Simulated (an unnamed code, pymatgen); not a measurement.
**BaSc₃: how the pattern answers Mg in place of Ba**

Space group Pm-3m (no. 221), a = 4.9498 Å.

| site | atom | x | y | z |
| --- | --- | --- | --- | --- |
| 1a | Ba | 0 | 0 | 0 |
| 3c | Sc | 1/2 | 0 | 1/2 |

The structure is made up (other elements in a known structure type) and was relaxed with DFT (PBE) in that symmetry; it need not be stable.

The pattern is calculated, not measured: kinematic powder X-ray diffraction, neutral independent atoms without anomalous dispersion, Lorentz-polarisation factor of an unpolarised beam without monochromator (pymatgen; no thermal factor).

Radiation: Cu Kα (mean) X-rays, λ = 1.54184 Å; lines of intensity 1 or more. Sites are counted in the order of the table. The series: Mg in place of Ba, at the fixed cell. At x = 0.5 the mixed sites hold 0.5 Ba, 0.5 Mg (multiplicity 1), and the other members scale with x.

The cell is held, so positions stay and only intensities move (strongest line of each pattern = 100). Lines of equal d are named together, the strongest family first.

```csv
2θ (°),hkl,x = 0,0.05,0.5
17.92,100,29.4,26.9,6.6
25.45,110,26.2,24.0,6.0
31.30,111,100.0,100.0,100.0
36.30,200,49.5,49.5,49.3
40.76,210,15.5,14.2,3.7
44.85,211,11.8,10.9,2.9
52.27,220,32.8,32.7,32.2
55.71,221+300,8.0,7.4,2.0
59.01,310,5.5,5.0,1.4
62.20,311,37.9,37.9,36.9
65.30,222,10.9,10.8,10.6
68.33,320,3.6,3.4,<1
71.29,321,6.5,6.0,1.7
77.07,400,5.0,5.0,4.8
79.91,322+410,4.9,4.5,1.3
82.72,411+330,3.4,3.1,<1
85.52,331,15.3,15.2,14.5
88.30,420,14.2,14.2,13.5
```

Among lines that reach an intensity of 2 and stay in both lists, at x = 0.5 100 falls most (29.4 to 6.6). Each list is scaled to its own strongest line, so a change of that line moves all others; ratios of lines are what counts.

The contrast between Ba and Mg is 44 electrons for X-rays and 0.30 fm for neutrons (5.07 and 5.375 fm).

Q: Read x from I(111) = 100.00, I(100) = 10.53.

The ratio I(111)/I(100) runs 3.403 at 0, 3.716 at 0.05, 15.175 at 0.5. The sample's 9.497 interpolates to 0.350 on a logarithmic scale of the ratio; the value used was 0.4, and the gap shows how far the curve bends between the points.

The same ends with neutrons of λ = 2.0775 Å (no thermal factor), 2θ from 10° to 90°, the lines of either list (24 at most); a dash means under 0.1:

| 2θ (°) | hkl | x = 0 | 0.5 |
| --- | --- | --- | --- |
| 24.23 | 100 | 6.0 | 5.7 |
| 34.53 | 110 | 6.1 | 5.8 |
| 42.63 | 111 | 94.2 | 94.2 |
| 49.63 | 200 | 54.4 | 54.4 |
| 55.97 | 210 | 5.3 | 5.0 |
| 61.87 | 211 | 4.5 | 4.3 |
| 72.82 | 220 | 61.3 | 61.3 |
| 78.04 | 221+300 | 4.2 | 4.0 |
| 83.16 | 310 | 3.1 | 3.0 |
| 88.22 | 311 | 100.0 | 100.0 |

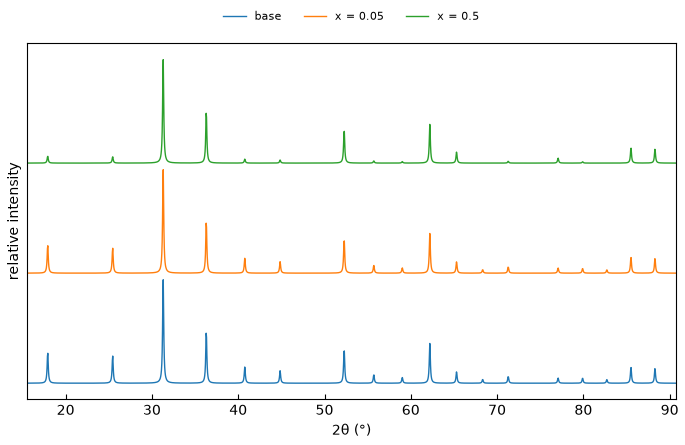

The series, stacked from the base upward.

Measured cost of this study's runs, whether or not they are used above (BaSc3), all on 4 threads of Arm Neoverse V2, shared host:

| program | run | level | atoms | k-mesh | cutoff | runs | wall time |
| --- | --- | --- | --- | --- | --- | --- | --- |
| pymatgen | X-ray powder pattern | – | – | – | – | 3 | 1.1 to 1.2 s each |
| pymatgen | neutron powder pattern | – | – | – | – | 2 | 1.1 s each |
| unnamed code | cell relaxation | PBE | 4 | 6×6×6 | 420 eV | 1 | 3.5 s |

[Logs are printed without paths, hosts, clocks, repeated set-up lines and the standing remarks that a program may print on its own settings, such as how far it seeks lower states.]

[A formula made up here can match a known compound.]
